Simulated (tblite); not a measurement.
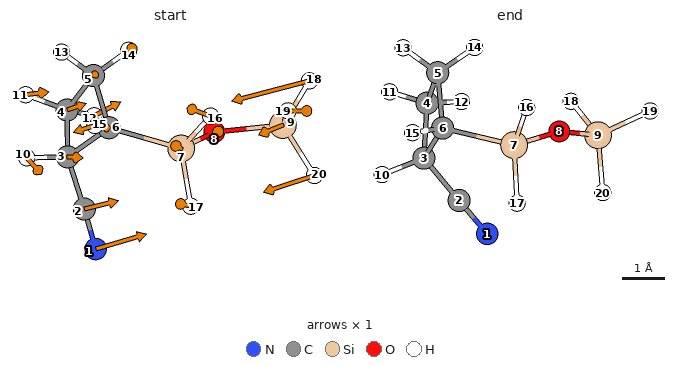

The structure of C5H11NOSi2 before (left) and after (right) a relaxation, at one scale. The orange arrows give the displacements, at their true length.

A ball-and-stick model, seen face on.

The calculation used GFN2-xTB geometry optimisation, gas phase in tblite. 

### Summarise the run.

H18 moves most after the best rigid fit: 2.10 Å. Largest moves by element: H 2.10 Å, N 1.31 Å, O 1.25 Å, Si 0.94 Å, C 0.88 Å. Near-neighbour distances that change, for instance: Si7–Si9 2.749 → 3.201 Å, O8–Si9 1.724 → 1.627 Å, Si7–O8 1.707 → 1.612 Å, C6–Si7 1.828 → 1.906 Å. Bond angles that change, for instance: Si7–O8–Si9 106.5° → 162.6°, H16–Si7–H17 104.2° → 114.3°, C2–C3–H10 115.0° → 108.4°. Among other motions, torsion angles change about Si7–O8 by about 125°, O8–Si9 by about 120°. Over 154 geometry steps the energy falls by 1.380 eV. The run took 1.3 s on 1 thread of Intel(R) Xeon(R) 6975P-C, with other jobs on the host.
